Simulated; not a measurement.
# NiCl2: the cost of one run

Program: an electronic-structure code. Level of theory: DFT PBE+D3(BJ), scalar-relativistic, plane waves, PAW. These are calculated values, not measurements.

## (1) The system as given

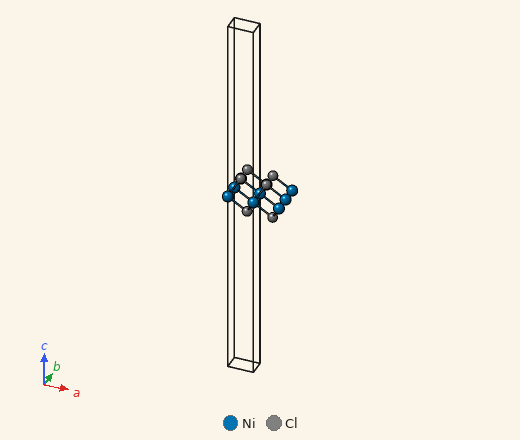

The starting structure, seen slightly off an axis (nickel blue, chlorine grey). 2×2×1 cells are drawn. Atoms on the faces are drawn again on the opposite ones.

Coordinates:

```
Ni Cl
1.0
     3.08402    0.00000    0.00000
    -1.54201    2.67084    0.00000
     0.00000    0.00000   32.00000
Ni Cl
1 2
Direct
  0.00000 0.00000 0.50000
  0.33333 0.66667 0.54087
  0.66667 0.33333 0.45913
```

## (7) Setting up the map

Atoms count from 1 in the order of the input.

The upper layer of a bilayer is slid over the lower one; relaxed at each slide: nothing; the origin of the map has Cl6 above Cl2; the distance between the facing planes is held at 3.41 Å.

The axes are (1) slide of the upper layer along the first cell vector, from Cl6 above Cl2: 6 values from 0.000 to 0.833, periodic; (2) slide of the upper layer along the second cell vector, from Cl6 above Cl2: 6 values from 0.000 to 0.833, periodic.

Nothing else is relaxed. Points are written as (first, second).

The two vectors of the plane (Å): (3.454, 0.000, 0.000); (-1.727, 2.991, 0.000).

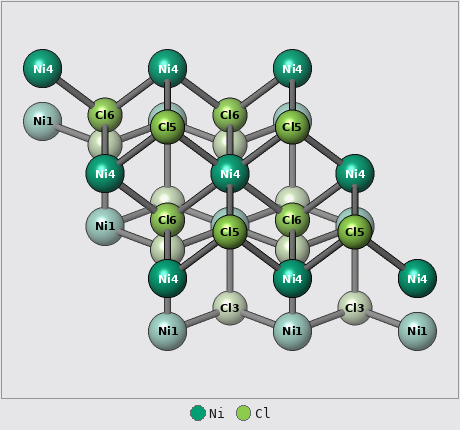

The geometry at (0/6, 0/6) of the map's two axes.

(The set-up runs are not shown.)

## (8) Point (0/6, 0/6) of the map's two axes

input.yaml

```yaml
crystal:
  lattice:
    - [3.4542678233, 0.0, 0.0]
    - [-1.7271339117, 2.9914836865, 0.0]
    - [0.0, 0.0, 22.7614507904]
  atoms:
    - { symbol: Ni, position: [0.0, 0.0, 0.2554917413], spin: 1.62 }
    - { symbol: Cl, position: [0.3333333333, 0.6666666667, 0.3132807948], spin: 0.23 }
    - { symbol: Cl, position: [0.6666666667, 0.3333333333, 0.1977026878], spin: 0.23 }
    - { symbol: Ni, position: [1.0, 1.0, 0.5208845518], spin: 1.62 }
    - { symbol: Cl, position: [0.6666666667, 0.3333333333, 0.5786736053], spin: 0.23 }
    - { symbol: Cl, position: [0.3333333333, 0.6666666667, 0.4630954983], spin: 0.23 }
basis:
  ecutwfc: 420
kpoints:
  mp_grid: { grid: [9, 9, 1] }
hamiltonian:
  xc: pbe
  dispersion: d3bj
scf:
  occupations: { method: gaussian, width: 0.05 }
output:
  forces: true
  eigenvalues: true
  populations: true
magnetization:
  spin_polarized: true
efield:
  axis: 3
  dipole_correction: true
  ramp_width: 0.04
```

Command:

```sh
dft run input.yaml --threads 1 --pin off --max-ram 3072MiB --backend cpu --events-out ev --progress --plain --runs-dir out
```

Q: Estimate wall time and peak memory on 1 thread of Arm Neoverse V2, shared host.

About 43 s, with a peak of 0.57 GiB.
